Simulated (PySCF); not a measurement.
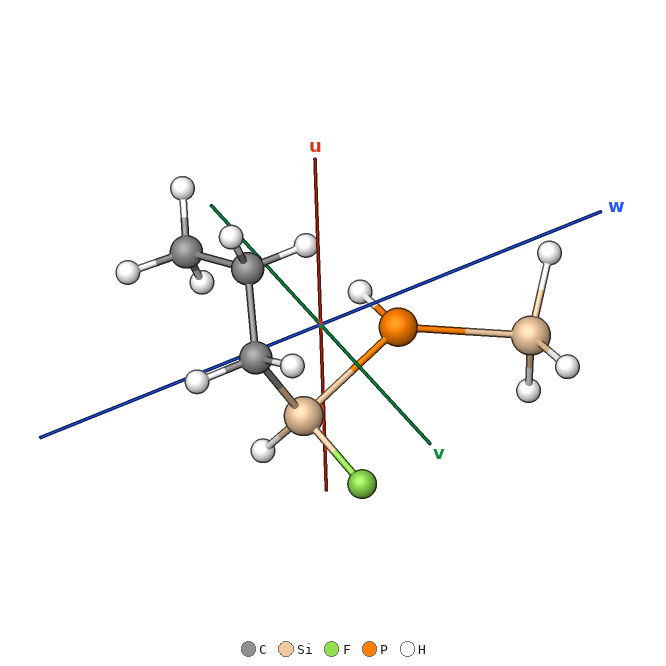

The lines u, v and w are the principal axes of the g tensor. The species has charge +1 and is a spin doublet. The geometry was computed by an optimisation with GFN2-xTB. No frequency run is at hand to confirm it as a minimum. Level of theory: UKS B3LYP, pcH-1 on C F H P Si, non-relativistic, mean-field spin-orbit, GIAO (PySCF 2.14.0).

### Along which axis does g lie farthest from the free-electron value?

Along v: the shift is 16778 ppm.

Give the principal values and shifts.

```tsv
axis	g	shift (ppm)
u	2.00246	144
v	2.01910	16778
w	2.00977	7455
```

The geometry is semi-empirical. Around P, Si such bond lengths and angles can be off by a tenth of an ångström or more and by several degrees, and values that hang on the shape move with them.

Timing: the PySCF run behind this (19 atoms in its input) needed 2.6 min of wall time on one thread of Arm Neoverse V2, with a peak memory of 1.1 GiB. The host was shared with other jobs, which can slow a run.
